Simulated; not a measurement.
Run report: Si5H12O4, molecular dynamics (part 5 of 5)

Continued. System: Si5H12O4. Method: RHF/STO-3G. It belongs to a series of runs on one base structure; here: dynamics from the last frame of an earlier run.

Geometry of the input (Å):
```
Si -0.7212  -0.5007  0.1456
O  -0.6671  -0.9269  1.7607
Si -0.8389  0.2621  3.0009
H  -2.1663  0.0561  3.4945
H  0.1065  -0.1616  4.1454
H  -0.6613  1.4471  2.1561
O  0.7994  -0.2454  -0.3203
Si 2.1170  -1.1238  -0.5991
H  1.9385  -2.3359  -1.3377
H  3.1026  -0.2160  -1.2621
H  2.7446  -1.5896  0.5683
O  -1.7764  0.7807  -0.0322
Si -2.3027  1.6469  -1.2920
H  -3.4313  0.9944  -1.8392
H  -2.5792  2.9764  -0.8339
H  -1.2677  1.7318  -2.2835
O  -1.0173  -1.9246  -0.6938
Si -1.5850  -3.2918  -0.0003
H  -0.6031  -3.9590  0.7557
H  -2.6687  -3.0052  0.8921
H  -1.9892  -4.1499  -1.1108
```

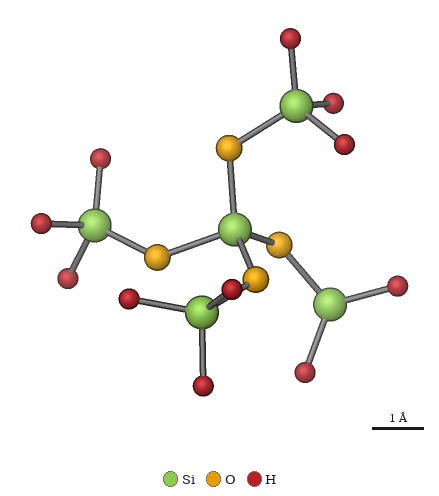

**Figure 1.** The geometry at step 100 of the log (ball-and-stick view, seen at a tilt).

Trajectory as extended XYZ, continued
```
21
Properties=species:S:1:pos:R:3:forces:R:3 step=100 time_fs=50.0 energy=-47090.88921 temperature=893.3
Si   -0.5071   -0.6550    0.1809   -3.2015   1.6745   1.1820
O    -0.4923   -0.8038    1.8617    0.0244   0.6673  -2.2432
Si   -0.9113    0.3958    2.9655   -1.9168   0.1476  -0.1373
H    -2.0574   -0.0191    3.7634    0.8170  -0.1231  -0.5657
H     0.2303    0.3965    3.7256    1.2575   0.3717   1.3989
H    -1.2445    1.7964    2.6706    0.5792  -1.2944  -0.6282
O     0.7965   -0.0673   -0.5985   -1.0801   1.1847   1.1646
Si    2.1687   -0.9140   -0.5665    0.5953  -3.7261   0.2735
H     1.9532   -1.9880   -1.4337   -0.1309  -0.7085  -0.7821
H     3.3027   -0.3546   -1.1021    1.2242   1.4698   0.0956
H     2.3422   -1.6697    0.6657    0.2555   1.2810  -0.2367
O    -1.7252    0.4592   -0.0179    1.3363  -1.2670  -0.1449
Si   -2.1574    1.4131   -1.2859   -1.8493   1.3526   0.7434
H    -3.6180    1.2904   -1.4956    1.5976  -0.5351  -0.4410
H    -2.1181    2.7145   -0.7160    0.4003   0.3831  -0.2874
H    -1.3467    1.4407   -2.4758   -0.3798  -0.5419   0.3208
O    -0.9968   -1.9966   -0.5537    0.7793   0.4847   0.0840
Si   -1.7265   -3.3762   -0.1087   -0.2313   0.1103   2.4866
H    -0.6864   -4.3217    0.2517   -0.7870   0.3557   0.2710
H    -2.7836   -3.1227    0.9180    1.6054  -0.4839  -0.8866
H    -2.3919   -3.8638   -1.1942   -0.8951  -0.8029  -1.6673
```

Key numbers

- outcome: finished
- mean temperature over the second half: 934 K
- trajectory: 100 steps, 50 fs
- ensemble: nve_milne
- temperature in the input: 1000.0 K
- time step: 0.5 fs
- potential energy (last step): −47090.8892 eV
- mean-field energy (last step): −47090.8892 eV
- largest force (length of the vector) (last step): 3.801 eV/Å
- wall time: 7.6 min
- peak memory: 0.24 GiB

Notes

So short a trajectory is not equilibrated.

Hardware: one thread of Intel Xeon Platinum 8488C (Sapphire Rapids). The host was shared, and the program was a development build.
